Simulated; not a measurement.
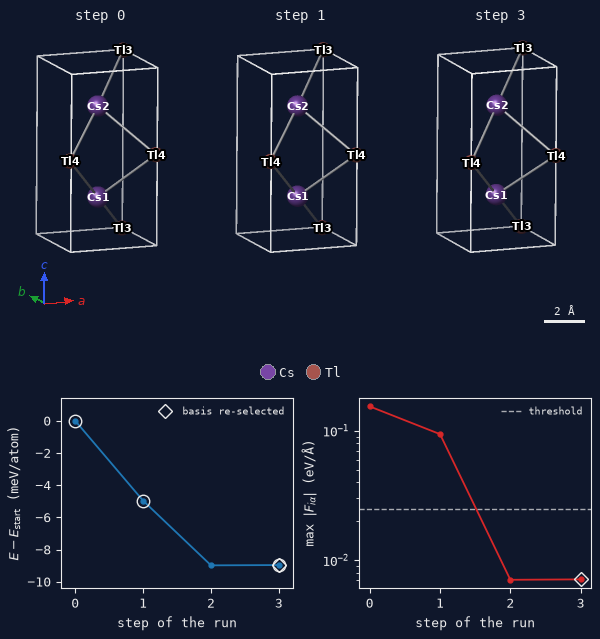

Frames of a relaxation of crystalline CsTl (a generated structure, set up in P1) (coarse preliminary run), marked on the history of the run. A ball-and-stick model of the cell of the calculation, seen slightly off an axis.

Theory: DFT PBE, scalar-relativistic, plane waves, PAW.

Input
```yaml
crystal:
  lattice:
    - [-0.0238000143, 4.7368168346, -0.0422377484]
    - [-0.0395584912, -0.0422377484, 4.5965629427]
    - [9.3773758918, -0.0476000285, -0.0791169824]
  atoms:
    - { symbol: Cs, position: [0.5161546591, 0.5056378278, 0.2390826432] }
    - { symbol: Cs, position: [0.5038168272, 0.4935645257, 0.7526068824] }
    - { symbol: Tl, position: [-0.0148612785, -0.0242300708, -0.0010719494] }
    - { symbol: Tl, position: [-0.0051102078, 0.0250277173, 0.5093824238] }
basis:
  ecutwfc: 420
kpoints:
  mp_grid: { grid: [6, 6, 4] }
hamiltonian:
  xc: pbe
scf:
  occupations: { method: gaussian, width: 0.2 }
  lower_state_search: "off"
output:
  forces: true
  stress: true
  eigenvalues: true
relax:
  adjacent_minimum: "off"
  f_tol: 0.025
  max_steps: 60
  cell: { stress_tol: 0.25 }
```

Command:
```bash
dft run input.yaml --threads 1 --pin off --max-ram 2048MiB --backend cpu --events-out ev --progress --plain --runs-dir out
```

Describe the path.

The largest move relative to the cell is that of Tl4, 0.13 Å roughly along [1 −3 −1]. Largest moves by element: Tl 0.13 Å, Cs 0.12 Å. Cell: a 4.737 → 4.674 Å (−1.3 %), b 4.597 → 4.631 Å (+0.7 %), c 9.378 → 9.392 Å (+0.1 %), α 91.0° → 90.2°, β 90.6° → 90.1°, γ 91.0° → 90.2°. Volume −0.4 %. Near-neighbour distances that change, for instance: Cs1–Tl4 4.284 → 4.067 Å, Cs1–Tl3 3.843 → 4.043 Å, Cs2–Tl3 3.871 → 4.014 Å, Cs1–Tl4 (another image) 4.186 → 4.061 Å. The space group, which depends on the tolerance, stays P1 (No. 1). The energy falls by 9.0 meV per atom in 2 accepted moves (3 points after the start). The largest force component goes from 0.15 to 0.0071 eV/Å. Pressure: 0.01 GPa at the start and −0.03 GPa at the end. The SCF was repeated once at an unchanged geometry on a basis and grid sized afresh for the cell, which shifted the energy by less than 0.05 meV per atom at most. The run took 2.8 min on 1 thread of Intel(R) Xeon(R) Platinum 8259CL CPU @ 2.50GHz (Skylake/Cascade Lake) (shared host), peak memory 0.69 GiB. Energy changes below include the shifts from bases selected anew. From step 0 to 1: Tl3 moves most (0.05 Å), energy −5.0 meV per atom. From step 1 to 3: Tl4 moves most (0.09 Å), volume −0.4 %, energy −4.0 meV per atom.
